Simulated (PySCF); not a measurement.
**C$_{9}$H$_{8}$F$_{2}$O: NMR shielding calculation**

The run: NMR shielding calculation of C$_{9}$H$_{8}$F$_{2}$O. Method and program: GIAO mPW1PW91/pcSseg-1 NMR shielding, non-relativistic, IEF-PCM water (PySCF 2.14.0).

The geometry comes from this level: GFN2-xTB. Figures and captions count atoms from 1; the log counts them from 0 in places.

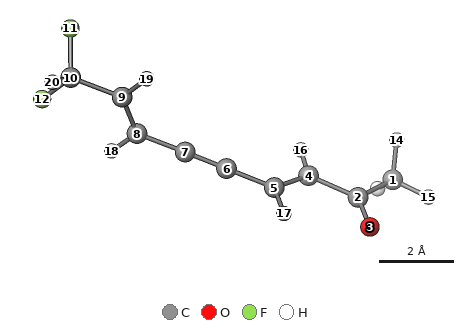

The structure as given in the input (ball-and-stick view, seen at a tilt; atoms are numbered from 1 in the order of the input). Bond lengths as drawn: C–C 1.21 to 1.51 Å, C–F 1.35 to 1.36 Å, C–H 1.08 to 1.10 Å and C–O 1.21 Å.

## The input
```
{"job": {"xc": "mPW1PW91", "basis": "pcSseg-1", "solvent": "water", "kind": "nmr", "pop": false}, "charge": 0, "multiplicity": 1}
C     -4.634347    -0.003369     1.135259
C     -3.611023     0.858500     0.439345
O     -3.864750     1.957754    -0.002188
C     -2.272600     0.252214     0.341088
C     -1.262104     0.919882    -0.236557
C      0.039045     0.428360    -0.368813
C      1.170822     0.010938    -0.478897
C      2.471608    -0.492350    -0.628726
C      3.484615    -0.166055     0.172531
C      4.868924    -0.707947     0.008096
F      5.272021    -1.351956     1.137956
F      4.953856    -1.614410    -0.994095
H     -4.747150    -0.942720     0.597198
H     -4.295893    -0.230216     2.144543
H     -5.591217     0.509322     1.177777
H     -2.132119    -0.737702     0.749902
H     -1.452077     1.913251    -0.629450
H      2.619085    -1.178722    -1.454263
H      3.364146     0.503315     1.010868
H      5.614010     0.082591    -0.192712
```

The first line tells a small driver script what to run in PySCF; the rest is the geometry in Å.

Machine: 1 CPU thread, shared host.

Launch command:
```bash
OMP_NUM_THREADS=1 python <driver script> task.json out
```

## Output
```
coarse grid: 17992 points
cycle   1  E = -622.0922042814  dE =  1.970e+00  |g| = 1.023e+00  |ddm| = 4.477e+00
cycle   2  E = -621.7508682424  dE =  3.413e-01  |g| = 1.715e+00  |ddm| = 2.771e+00
cycle   3  E = -622.2721900566  dE = -5.213e-01  |g| = 2.367e-01  |ddm| = 2.152e+00
cycle   4  E = -622.2826415337  dE = -1.045e-02  |g| = 7.843e-02  |ddm| = 2.419e-01
cycle   5  E = -622.2835766364  dE = -9.351e-04  |g| = 2.347e-02  |ddm| = 7.239e-02
cycle   6  E = -622.2836797795  dE = -1.031e-04  |g| = 6.652e-03  |ddm| = 2.240e-02
cycle   7  E = -622.2836883951  dE = -8.616e-06  |g| = 3.119e-03  |ddm| = 6.888e-03
final grid: 178264 points
cycle   8  E = -622.3810830172  dE = -3.796e-05  |g| = 1.080e-02  |ddm| = 8.982e-02
cycle   9  E = -622.3810243908  dE =  5.863e-05  |g| = 2.007e-02  |ddm| = 2.489e-02
cycle  10  E = -622.3811074811  dE = -8.309e-05  |g| = 1.551e-03  |ddm| = 1.637e-02
cycle  11  E = -622.3811080054  dE = -5.243e-07  |g| = 4.112e-04  |ddm| = 1.291e-03
cycle  12  E = -622.3811080325  dE = -2.713e-08  |g| = 2.000e-04  |ddm| = 4.831e-04
cycle  13  E = -622.3811080404  dE = -7.898e-09  |g| = 7.053e-05  |ddm| = 2.049e-04
cycle  14  E = -622.3811080414  dE = -9.968e-10  |g| = 1.284e-05  |ddm| = 6.251e-05
```

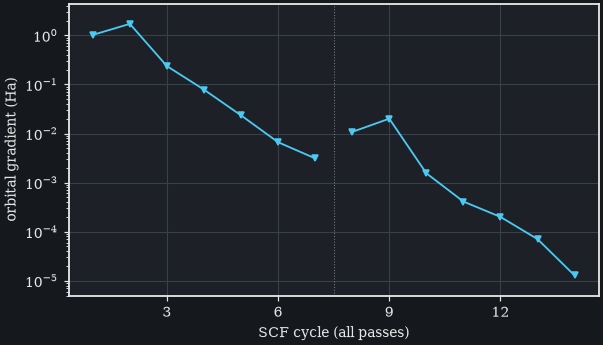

Convergence of the self-consistent field: orbital gradient against the SCF cycle. The dotted line marks the change from a coarse to the final integration grid. The first 7 cycles use a coarse grid, the final grid takes over at cycle 8, and the field converges after 14 cycles in all.

```
converged SCF energy = -622.3811080414

GIAO shielding tensors (ppm)
atom      isotropic    diamagn.    paramagn.     s11        s22        s33       span
  0 C      151.345     249.885     -98.541    131.770    133.421    188.842     57.072
  1 C      -18.719     247.793    -266.512   -103.062    -58.234    105.139    208.201
  2 O     -242.913     403.875    -646.789   -759.699   -341.387    372.346   1132.044
  3 C       42.091     260.923    -218.833    -71.795     58.928    139.138    210.933
  4 C       55.118     269.196    -214.078    -52.961     49.091    169.224    222.186
  5 C       83.489     254.014    -170.525     12.396     15.281    222.790    210.395
  6 C       76.723     255.200    -178.478      9.439     12.399    208.330    198.891
  7 C       65.287     268.162    -202.876    -41.841     69.796    167.906    209.747
  8 C       41.558     257.224    -215.666    -71.936     54.697    141.913    213.849
  9 C       66.232     233.563    -167.332     49.057     64.434     85.203     36.146
 10 F      310.397     467.472    -157.076    201.981    342.839    386.369    184.388
 11 F      332.486     474.088    -141.602    229.839    355.445    412.173    182.333
 12 H       29.026      27.895       1.131     25.978     28.549     32.552      6.574
 13 H       29.027      28.358       0.669     25.977     28.617     32.487      6.510
 14 H       29.725      23.734       5.991     26.375     28.166     34.634      8.259
 15 H       24.743      37.558     -12.815     19.842     23.416     30.971     11.129
 16 H       24.489      33.792      -9.303     21.461     24.455     27.549      6.088
 17 H       25.008      32.827      -7.819     21.681     24.125     29.218      7.537
 18 H       25.179      33.719      -8.540     22.495     24.191     28.850      6.355
 19 H       24.747      22.571       2.176     22.405     23.392     28.444      6.039
```

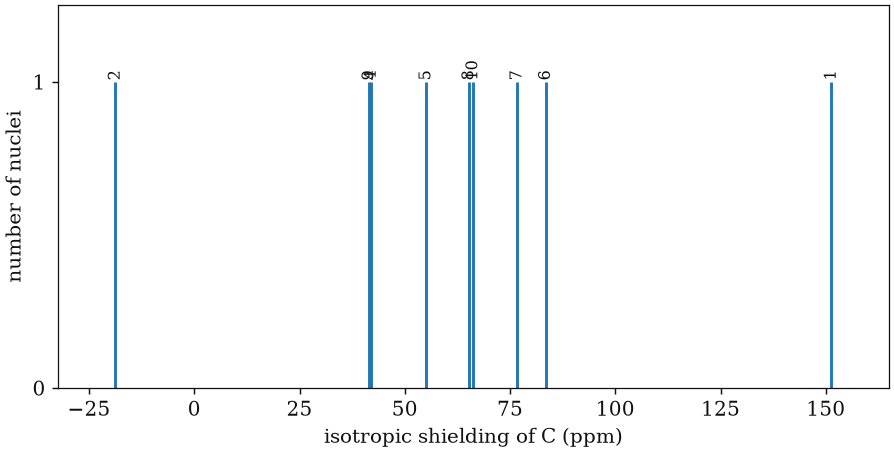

Isotropic shieldings of the carbon nuclei in this fixed geometry, labelled by atom number; shielding grows to the right, so chemical shift grows to the left. The least shielded is C2 (−18.7 ppm), the most shielded C1 (151.3 ppm).

## Summary

| quantity | value |
| --- | --- |
| outcome | converged |
| total energy | −622.381108 hartree |
| HOMO | −7.32 eV |
| LUMO | −2.32 eV |
| dipole moment | 1.66 D |
| isotropic shielding, C | −18.7 to 151.3 ppm |
| isotropic shielding, O | −242.9 ppm |
| isotropic shielding, F | 310.4 to 332.5 ppm |
| isotropic shielding, H | 24.5 to 29.7 ppm |
| wall time | 45 s |
| peak memory | 1.4 GiB |

Hardware: one thread of Intel Xeon Platinum 8581C. The machine was shared with other jobs.
